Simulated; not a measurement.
# La₂S: geometry relaxation (part 1 of 2)

System: La₂S (R-3m, 3 atoms in the cell).
Method: DFT, PBEsol, PAW with the program's default frozen-core files, scalar-relativistic, no spin polarisation.

The structure was built on a prototype by a generator; it need not be a known phase. It belongs to a series of runs on one base structure; here: cell and atoms relaxed, PAW files. Figures and captions count atoms from 1; the log counts them from 0 in places.

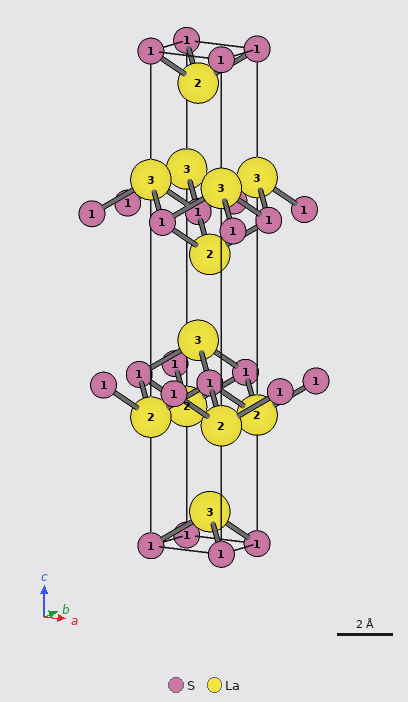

The input geometry (ball-and-stick view of the cell 3 times as large as that of the calculation, set on its symmetry axes, seen slightly off an axis; bonded neighbours outside the cell are drawn too; atoms are numbered from 1 in the order of the input). An atom can appear more than once, as a periodic image. Near neighbours in the periodic cell (some may lie outside the picture): S has 6 La at 2.65 Å; La has 3 S at 2.65 Å.

### Input file
```yaml
crystal:
  lattice:
    - [1.9802001394, -1.1432690835, 6.0726137607]
    - [0.0, 2.286538167, 6.0726137607]
    - [-1.9802001394, -1.1432690835, 6.0726137607]
  atoms:
    - { symbol: S, position: [0.0, 0.0, 0.0] }
    - { symbol: La, position: [0.26, 0.26, 0.26] }
    - { symbol: La, position: [0.74, 0.74, 0.74] }
kpoints:
  mp_grid: { grid: [11, 11, 11] }
scf:
  occupations: { method: fermi_dirac, width: 0.05 }
hamiltonian:
  xc: pbesol
  pseudopotentials: { kind: paw }
output:
  forces: true
  stress: true
relax:
  f_tol: 0.005
  max_steps: 50
  cell: {}
```

Hardware: 1 thread of AMD EPYC (Zen 5), 32 GiB of memory available, shared host.

Launch command:
```bash
dft run input.yaml --threads 1 --pin off --max-ram 3072MiB --backend cpu --events-out ev --progress --plain --runs-dir out
```

### The program's output
```
basis.fft_grid_basis auto: the FFT boxes are laid along the combinations [[1, 0, -1], [0, 1, -1], [0, 0, 1]] of the cell's own vectors, 3.960, 3.960 and 6.489 Å long. The dense box has 27×27×45 points. Along the cell's own vectors, as sized, it would have 45×45×45, 2.78 times as many. Of the 12 symmetry operations that the crystal satisfies within crystal.symmetry.tolerance (time reversal apart; of a slab, those that keep its plane) the dense box along the cell's own vectors carries 12, and the one as laid loses 8 of those. basis.fft_grid_basis: typed keeps the cell's own vectors: state it where this run's energies or levels are differenced outside the engine with another run's, or held beside a run that keeps those vectors.
Engine: dft, x86_64-unknown-linux-gnu
Pseudopotentials: kind: paw
Pseudopotential: S, paw, valence charge 6, recommended cutoff 420 eV (normal), S.paw
Pseudopotential: La, paw, valence charge 11, recommended cutoff 420 eV (normal), La.paw
Functional definition: PBEsol
  exchange = pbesol_x
  correlation = pbesol_c
Crystal: 3 atoms, lattice volume = 82.487 Å³
Basis set: ecut = 420 eV, 1647 PW (Γ), FFT grids on a1−a3, a2−a3, a3, exchange–correlation on 54×54×90 points (8 copies of the dense FFT grid, shifted against one another)
Bands: 18, of which v1, the nominal top of the filled ones, is band 14 counted from 1 (13 counted from 0)
Symmetry: 12 space group operations
Space group: R-3m (ITA 166), of the structure as read, at distance tolerance 4.4e-5 Å
k-points: 146 of 1331
Non-local potential: S, projectors of the file, l = 0: 2, l = 1: 2, l = 2: 2
Non-local potential: La, projectors of the file, l = 0: 3, l = 1: 2, l = 2: 2, l = 3: 3
PAW form: soft (Blöchl's): semilocal exchange-correlation on the pseudo side does not see the compensation charge
PAW frozen core: S, regenerated for the run's functional, and the local potential with it (the file was generated under x = pbe(κ = 0.804, μ = 0.2195149727645171), c = pbe(β = 0.06672455060314922))
PAW frozen core: La, regenerated for the run's functional, and the local potential with it (the file was generated under x = pbe(κ = 0.804, μ = 0.2195149727645171), c = pbe(β = 0.06672455060314922))
PAW one-centre angular grid: S, 110 points (default); XC on 64 Gauss nodes
PAW one-centre angular grid: La, 590 points (default); XC on 64 Gauss nodes
Initial density: superposition of atomic densities (neutral atoms: chi_scale 0, normalization atom), corrected by the library's trained network
Initial wavefunctions: pseudopotential atomic-orbital guess
Functional: x = pbesol(κ = 0.804, μ = 0.12345679012345678), c = pbesol(β = 0.046)
SCF iter   1: F=—  HF=-13210.556600 eV  |F-HF|=—  |Δ(HF+E_count)|=         —  Δρ=4.83e-3  dr2=3.98e-2  ethr=1.77e-3  ⟨swp⟩=6.8  Hψ=15457  notcnv=0
preconditioner: auto → Kerker (q_TF=auto, 2.279 Å⁻¹)  [metal: Δε(μ)=0.001 eV  Ē_g=11.722 eV  σ=0.050 eV  W_gap=0.00  n_scr=16 (ndim 8)  ℏωp=20.0 eV  f_vac=0.000  D(μ)=4.14/eV (n_scr^D=28)]
SCF iter   2: F=—  HF=-13210.549246 eV  |F-HF|=—  |Δ(HF+E_count)|=   7.35e-3  Δρ=2.80e-3  dr2=1.60e-2  ethr=1.42e-4  ⟨swp⟩=2.0  Hψ=4485  notcnv=0
SCF iter   3: F=—  HF=-13210.546683 eV  |F-HF|=—  |Δ(HF+E_count)|=   2.56e-3  Δρ=4.79e-4  dr2=3.21e-4  ethr=5.72e-5  ⟨swp⟩=3.5  Hψ=5180  notcnv=0
SCF iter   4: F=—  HF=-13210.546631 eV  |F-HF|=—  |Δ(HF+E_count)|=   5.17e-5  Δρ=1.62e-4  dr2=3.51e-5  ethr=1.15e-6  ⟨swp⟩=2.0  Hψ=3543  notcnv=0
SCF iter   5: F=—  HF=-13210.546627 eV  |F-HF|=—  |Δ(HF+E_count)|=   4.15e-6  Δρ=4.03e-5  dr2=1.94e-6  ethr=1.25e-7  ⟨swp⟩=2.4  Hψ=4333  notcnv=0
SCF iter   6: F=-13210.546627 eV  HF=-13210.546627 eV  |F-HF|=2.31e-8  |Δ(HF+E_count)|=   7.92e-8  Δρ=6.70e-6  dr2=7.49e-8  ethr=3.57e-10  ⟨swp⟩=3.9  Hψ=11957  notcnv=0
SCF 1 converged in 6 iterations: F = -13210.546627 eV  dr2 = 7.49e-8
  greatest PAW one-centre occupation: 0.972 electrons in one spin orbital (limit 2), on the La atom at site 2 (counted from 0), in its partial waves of l = 0
relax step   1: F+E_penalty+E_count = -13210.54662679 eV  Δ(F+E_penalty+E_count) = +0.000e0 eV  max|allowed force component| = 2.721e0 eV/Å  Δτ_max = 0.0000 Å  P = +14.883 GPa  Ω = 82.487 Å³  (6 SCF iters, dr2 threshold 1.00e-7 eV, accepted)
Crystal: 3 atoms, lattice volume = 89.039 Å³
Basis set: ecut = 420 eV, 1701 PW (Γ), FFT grids on a1−a3, a2−a3, a3, exchange–correlation on 54×54×90 points (8 copies of the dense FFT grid, shifted against one another)
Initial density: handed on by an earlier stage of this run
Initial wavefunctions: those handed on with the density
SCF iter   1: F=—  HF=-13212.008668 eV  |F-HF|=—  |Δ(HF+E_count)|=         —  Δρ=2.28e-2  dr2=3.20e0  ethr=3.10e-3  ⟨swp⟩=13.1  Hψ=21997  notcnv=0
preconditioner: auto → Kerker (q_TF=auto, 2.250 Å⁻¹)  [metal: Δε(μ)=0.011 eV  Ē_g=11.317 eV  σ=0.050 eV  W_gap=0.06  n_scr=22 (ndim 8)  ℏωp=19.3 eV  f_vac=0.000  D(μ)=2.16/eV (n_scr^D=16)]
SCF iter   2: F=—  HF=-13211.611742 eV  |F-HF|=—  |Δ(HF+E_count)|=   3.97e-1  Δρ=1.39e-2  dr2=1.31e0  ethr=3.10e-3  ⟨swp⟩=3.1  Hψ=5131  notcnv=0
SCF iter   3: F=—  HF=-13211.346186 eV  |F-HF|=—  |Δ(HF+E_count)|=   2.66e-1  Δρ=2.45e-3  dr2=9.36e-3  ethr=3.10e-3  ⟨swp⟩=5.0  Hψ=5302  notcnv=0  defer=3
SCF iter   4: F=—  HF=-13211.344510 eV  |F-HF|=—  |Δ(HF+E_count)|=   1.68e-3  Δρ=9.72e-4  dr2=8.57e-4  ethr=3.34e-5  ⟨swp⟩=4.2  Hψ=6763  notcnv=0  defer=1
SCF iter   5: F=—  HF=-13211.344465 eV  |F-HF|=—  |Δ(HF+E_count)|=   4.50e-5  Δρ=2.47e-4  dr2=1.21e-4  ethr=3.06e-6  ⟨swp⟩=2.3  Hψ=4410  notcnv=0
SCF iter   6: F=—  HF=-13211.344464 eV  |F-HF|=—  |Δ(HF+E_count)|=   6.91e-7  Δρ=6.79e-5  dr2=8.61e-6  ethr=4.31e-7  ⟨swp⟩=3.0  Hψ=4539  notcnv=0
SCF iter   7: F=—  HF=-13211.344463 eV  |F-HF|=—  |Δ(HF+E_count)|=   9.47e-7  Δρ=1.53e-5  dr2=3.04e-7  ethr=3.07e-8  ⟨swp⟩=2.0  Hψ=2919  notcnv=0
SCF iter   8: F=-13211.344463 eV  HF=-13211.344463 eV  |F-HF|=2.46e-8  |Δ(HF+E_count)|=   2.92e-8  Δρ=4.18e-6  dr2=4.26e-8  ethr=1.07e-9  ⟨swp⟩=5.0  Hψ=10514  notcnv=0
SCF 2 converged in 8 iterations: F = -13211.344463 eV  dr2 = 4.26e-8
  greatest PAW one-centre occupation: 0.973 electrons in one spin orbital (limit 2), on the La atom at site 2 (counted from 0), in its partial waves of l = 0
relax step   2: F+E_penalty+E_count = -13211.34446304 eV  Δ(F+E_penalty+E_count) = -7.978e-1 eV  max|allowed force component| = 1.266e-2 eV/Å  Δτ_max = 0.1950 Å  P = +1.807 GPa  Ω = 89.039 Å³  energy of the carried Pulay correction = -2.484e-4 eV  (8 SCF iters, dr2 threshold 3.00e-7 eV, accepted)
Crystal: 3 atoms, lattice volume = 94.604 Å³
Basis set: ecut = 420 eV, 1857 PW (Γ), FFT grids on a1−a3, a2−a3, a3, exchange–correlation on 54×54×90 points (8 copies of the dense FFT grid, shifted against one another)
iter 1 solved again at ethr=6.34e-4 eV; its pass at ethr=3.10e-3 eV (dr2=1.77e-1 eV) is discarded
SCF iter   1: F=—  HF=-13211.423827 eV  |F-HF|=—  |Δ(HF+E_count)|=         —  Δρ=5.81e-3  dr2=1.79e-1  ethr=6.34e-4  ⟨swp⟩=1.1  Hψ=28592  notcnv=0
preconditioner: auto → Kerker (q_TF=auto, 2.227 Å⁻¹)  [metal: Δε(μ)=0.009 eV  Ē_g=11.627 eV  σ=0.050 eV  W_gap=0.05  n_scr=22 (ndim 8)  ℏωp=18.7 eV  f_vac=0.000  D(μ)=4.61/eV (n_scr^D=36)]
SCF iter   2: F=—  HF=-13211.402550 eV  |F-HF|=—  |Δ(HF+E_count)|=   2.13e-2  Δρ=3.34e-3  dr2=6.83e-2  ethr=6.34e-4  ⟨swp⟩=3.0  Hψ=3231  notcnv=0  defer=1
SCF iter   3: F=—  HF=-13211.392603 eV  |F-HF|=—  |Δ(HF+E_count)|=   9.95e-3  Δρ=6.54e-4  dr2=5.05e-4  ethr=2.44e-4  ⟨swp⟩=4.5  Hψ=4670  notcnv=0  defer=3
SCF iter   4: F=—  HF=-13211.392774 eV  |F-HF|=—  |Δ(HF+E_count)|=   1.71e-4  Δρ=1.46e-4  dr2=5.05e-5  ethr=1.81e-6  ⟨swp⟩=2.2  Hψ=5278  notcnv=0
SCF iter   5: F=—  HF=-13211.392789 eV  |F-HF|=—  |Δ(HF+E_count)|=   1.48e-5  Δρ=4.36e-5  dr2=4.19e-6  ethr=1.80e-7  ⟨swp⟩=2.2  Hψ=3688  notcnv=0
SCF iter   6: F=-13211.392788 eV  HF=-13211.392788 eV  |F-HF|=1.20e-7  |Δ(HF+E_count)|=   6.58e-7  Δρ=1.01e-5  dr2=1.90e-7  ethr=1.07e-9  ⟨swp⟩=3.9  Hψ=12960  notcnv=0
SCF 3 converged in 6 iterations: F = -13211.392788 eV  dr2 = 1.90e-7
relax step   3: F+E_penalty+E_count = -13211.39278776 eV  Δ(F+E_penalty+E_count) = -4.832e-2 eV  max|allowed force component| = 9.843e-2 eV/Å  Δτ_max = 0.0610 Å  P = -0.408 GPa  Ω = 94.604 Å³  energy of the carried Pulay correction = -4.450e-4 eV  (6 SCF iters, dr2 threshold 3.00e-7 eV, accepted)
Crystal: 3 atoms, lattice volume = 93.647 Å³
Basis set: ecut = 420 eV, 1853 PW (Γ), FFT grids on a1−a3, a2−a3, a3, exchange–correlation on 54×54×90 points (8 copies of the dense FFT grid, shifted against one another)
iter 1 solved again at ethr=1.82e-4 eV; its pass at ethr=3.10e-3 eV (dr2=5.09e-2 eV) is discarded
SCF iter   1: F=—  HF=-13211.415027 eV  |F-HF|=—  |Δ(HF+E_count)|=         —  Δρ=2.70e-3  dr2=5.08e-2  ethr=1.82e-4  ⟨swp⟩=1.3  Hψ=27024  notcnv=0
preconditioner: auto → Kerker (q_TF=auto, 2.231 Å⁻¹)  [metal: Δε(μ)=0.008 eV  Ē_g=11.527 eV  σ=0.050 eV  W_gap=0.04  n_scr=22 (ndim 8)  ℏωp=18.8 eV  f_vac=0.000  D(μ)=3.80/eV (n_scr^D=28)]
SCF iter   2: F=—  HF=-13211.409102 eV  |F-HF|=—  |Δ(HF+E_count)|=   5.93e-3  Δρ=1.60e-3  dr2=1.90e-2  ethr=1.81e-4  ⟨swp⟩=1.7  Hψ=2770  notcnv=0  defer=2
SCF iter   3: F=—  HF=-13211.405699 eV  |F-HF|=—  |Δ(HF+E_count)|=   3.40e-3  Δρ=2.82e-4  dr2=9.47e-5  ethr=6.80e-5  ⟨swp⟩=3.3  Hψ=4528  notcnv=0
SCF iter   4: F=—  HF=-13211.405697 eV  |F-HF|=—  |Δ(HF+E_count)|=   2.01e-6  Δρ=9.53e-5  dr2=1.66e-5  ethr=3.38e-7  ⟨swp⟩=2.1  Hψ=4752  notcnv=0
SCF iter   5: F=—  HF=-13211.405695 eV  |F-HF|=—  |Δ(HF+E_count)|=   2.80e-6  Δρ=2.74e-5  dr2=1.23e-6  ethr=5.94e-8  ⟨swp⟩=2.0  Hψ=3367  notcnv=0
SCF iter   6: F=-13211.405695 eV  HF=-13211.405695 eV  |F-HF|=3.82e-8  |Δ(HF+E_count)|=   2.05e-8  Δρ=7.24e-6  dr2=1.06e-7  ethr=1.07e-9  ⟨swp⟩=5.1  Hψ=11556  notcnv=0
SCF 4 converged in 6 iterations: F = -13211.405695 eV  dr2 = 1.06e-7
relax step   4: F+E_penalty+E_count = -13211.40569460 eV  Δ(F+E_penalty+E_count) = -1.291e-2 eV  max|allowed force component| = 8.975e-3 eV/Å  Δτ_max = 0.0212 Å  P = -0.281 GPa  Ω = 93.647 Å³  energy of the carried Pulay correction = -4.121e-4 eV  (6 SCF iters, dr2 threshold 3.00e-7 eV, accepted)
Crystal: 3 atoms, lattice volume = 93.123 Å³
Basis set: ecut = 420 eV, 1817 PW (Γ), FFT grids on a1−a3, a2−a3, a3, exchange–correlation on 54×54×90 points (8 copies of the dense FFT grid, shifted against one another)
iter 1 solved again at ethr=1.51e-5 eV; its pass at ethr=3.10e-3 eV (dr2=4.23e-3 eV) is discarded
SCF iter   1: F=—  HF=-13211.408099 eV  |F-HF|=—  |Δ(HF+E_count)|=         —  Δρ=8.41e-4  dr2=4.16e-3  ethr=1.51e-5  ⟨swp⟩=1.6  Hψ=25988  notcnv=0
preconditioner: auto → Kerker (q_TF=auto, 2.233 Å⁻¹)  [metal: Δε(μ)=0.004 eV  Ē_g=11.533 eV  σ=0.050 eV  W_gap=0.02  n_scr=22 (ndim 8)  ℏωp=18.9 eV  f_vac=0.000  D(μ)=3.99/eV (n_scr^D=28)]
SCF iter   2: F=—  HF=-13211.407593 eV  |F-HF|=—  |Δ(HF+E_count)|=   5.06e-4  Δρ=5.09e-4  dr2=1.61e-3  ethr=1.49e-5  ⟨swp⟩=1.0  Hψ=2628  notcnv=0
SCF iter   3: F=—  HF=-13211.407302 eV  |F-HF|=—  |Δ(HF+E_count)|=   2.91e-4  Δρ=9.96e-5  dr2=1.06e-5  ethr=5.75e-6  ⟨swp⟩=2.7  Hψ=4173  notcnv=0
SCF iter   4: F=—  HF=-13211.407334 eV  |F-HF|=—  |Δ(HF+E_count)|=   3.14e-5  Δρ=2.87e-5  dr2=2.43e-6  ethr=3.78e-8  ⟨swp⟩=2.0  Hψ=4611  notcnv=0
SCF iter   5: F=-13211.407333 eV  HF=-13211.407333 eV  |F-HF|=6.10e-8  |Δ(HF+E_count)|=   4.33e-7  Δρ=8.03e-6  dr2=1.25e-7  ethr=1.07e-9  ⟨swp⟩=4.0  Hψ=12919  notcnv=0
SCF 5 converged in 5 iterations: F = -13211.407333 eV  dr2 = 1.25e-7
relax step   5: F+E_penalty+E_count = -13211.40733303 eV  Δ(F+E_penalty+E_count) = -1.638e-3 eV  max|allowed force component| = 2.084e-2 eV/Å  Δτ_max = 0.0048 Å  P = -0.066 GPa  Ω = 93.123 Å³  energy of the carried Pulay correction = -3.939e-4 eV  (5 SCF iters, dr2 threshold 3.00e-7 eV, accepted)
iter 1 solved again at ethr=2.78e-6 eV; its pass at ethr=3.10e-3 eV (dr2=7.77e-4 eV) is discarded
SCF iter   1: F=—  HF=-13211.407503 eV  |F-HF|=—  |Δ(HF+E_count)|=         —  Δρ=3.33e-4  dr2=7.82e-4  ethr=2.78e-6  ⟨swp⟩=1.2  Hψ=22385  notcnv=0
preconditioner: auto → Kerker (q_TF=auto, 2.233 Å⁻¹)  [metal: Δε(μ)=0.004 eV  Ē_g=11.546 eV  σ=0.050 eV  W_gap=0.02  n_scr=22 (ndim 8)  ℏωp=18.9 eV  f_vac=0.000  D(μ)=4.07/eV (n_scr^D=28)]
SCF iter   2: F=—  HF=-13211.407416 eV  |F-HF|=—  |Δ(HF+E_count)|=   8.71e-5  Δρ=1.94e-4  dr2=2.89e-4  ethr=2.78e-6  ⟨swp⟩=1.0  Hψ=2628  notcnv=0
SCF iter   3: F=—  HF=-13211.407366 eV  |F-HF|=—  |Δ(HF+E_count)|=   4.99e-5  Δρ=2.98e-5  dr2=1.84e-6  ethr=1.03e-6  ⟨swp⟩=2.0  Hψ=2928  notcnv=0
SCF iter   4: F=—  HF=-13211.407398 eV  |F-HF|=—  |Δ(HF+E_count)|=   3.16e-5  Δρ=9.47e-6  dr2=1.01e-7  ethr=6.56e-9  ⟨swp⟩=2.0  Hψ=4650  notcnv=0
SCF iter   5: F=-13211.407398 eV  HF=-13211.407398 eV  |F-HF|=8.19e-11  |Δ(HF+E_count)|=  6.46e-10  Δρ=2.73e-6  dr2=7.90e-9  ethr=9.70e-11  ⟨swp⟩=5.3  Hψ=11417  notcnv=0
SCF 6 converged in 5 iterations: F = -13211.407398 eV  dr2 = 7.90e-9
relax step   6: F+E_penalty+E_count = -13211.40739803 eV  Δ(F+E_penalty+E_count) = -6.499e-5 eV  max|allowed force component| = 2.501e-3 eV/Å  Δτ_max = 0.0032 Å  P = -0.001 GPa  Ω = 93.123 Å³  energy of the carried Pulay correction = -3.939e-4 eV  (5 SCF iters, dr2 threshold 2.72e-8 eV, accepted)
Basis set: ecut = 420 eV, 1817 PW (Γ), FFT grids on a1−a3, a2−a3, a3, exchange–correlation on 54×54×96 points (8 copies of the dense FFT grid, shifted against one another)
Initial wavefunctions: pseudopotential atomic-orbital guess (no wavefunctions were taken with the density)
iter 1 solved again at ethr=1.65e-7 eV; its pass at ethr=3.10e-3 eV (dr2=4.61e-5 eV) is discarded
```

Time and hardware: the run behind this (3 atoms in its input) took 40 s on one thread of AMD EPYC 9R45 (Zen 5). The machine was shared, so the time is rough. The program was a development build.
